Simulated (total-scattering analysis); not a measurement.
# G(r) of liquid Mg

1000 atoms of liquid Mg at 750 K were simulated by classical molecular dynamics, EAM Mg potential (Sun et al., Phys. Rev. B 73, 024116 (2006)). The density is 1.63 g/cm³. All curves are averages over 8.4 ps. How it was made: 1000 atoms placed at random at 1.59 g/cm³, melted at 1250 K for 8 ps, cooled at 50 K/ps. This is an undercooled liquid, since Mg melts at about 923 K.

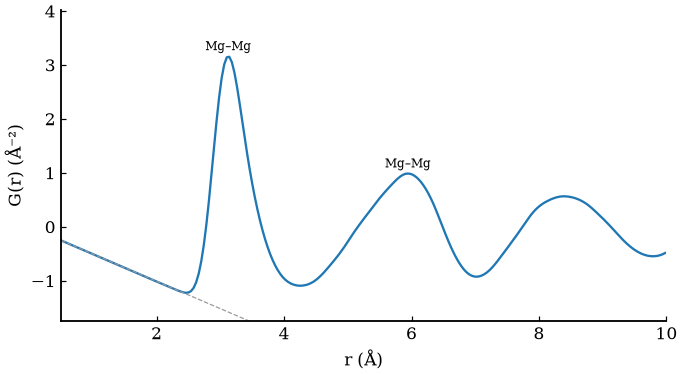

The first peak marks the nearest neighbours, whose g(r) is highest at 3.10 Å; up to the first minimum of g(r), at 4.20 Å, there are 12.5 of them. g(r) is still 0.5 there, so the count depends on where the shell is taken to end. Further peaks are lower, because the order fades with distance. At small r no two atoms meet, and G(r) follows −4πρ₀r (dashed) with ρ₀ = 0.0403 atoms per Å³. Measured curves are checked by that slope. The curve includes the broadening of a measurement up to Q = 20 Å⁻¹ with a Lorch window.

Cost of the run (LAMMPS, dynamics of 34095 steps in all, Mg, 1000 atoms): 52 s of wall time on 1 thread of Arm Neoverse V2, shared host.
